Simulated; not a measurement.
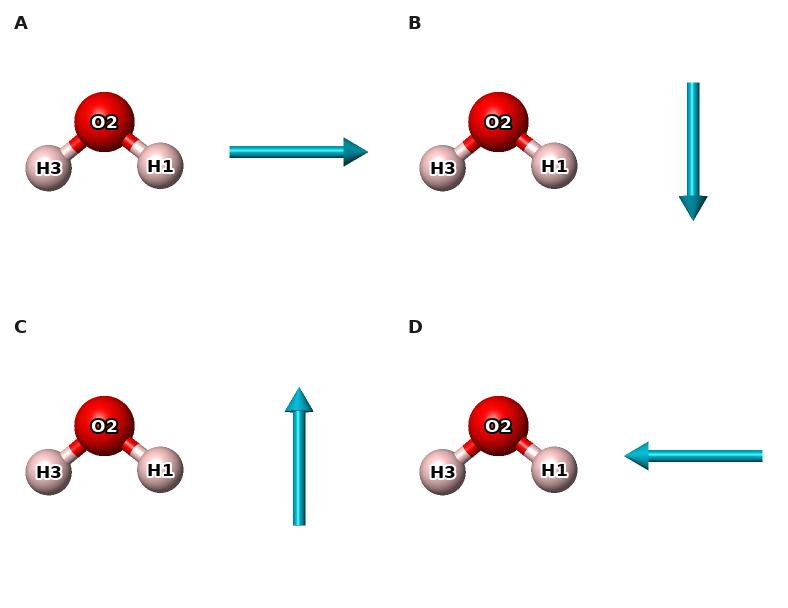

The same molecule four times, each with an arrow. The geometry was computed by an optimisation with PBE0-D4/def2-TZVP. Properties computed with RKS PBE0-D4/def2-TZVP.

Which arrow points along the dipole moment, from the negative to the positive end?

B. The dipole moment is 2.07 D; it points from the side of O2 to the side of H1, H3 (the outermost atoms at the two ends).

The PBE0-D4/def2-TZVP vibrational analysis behind this (3 atoms in its input) needed 0.95 s on 4 threads of Arm Neoverse N1. The host was shared, so the time is rough. The program was a development build.
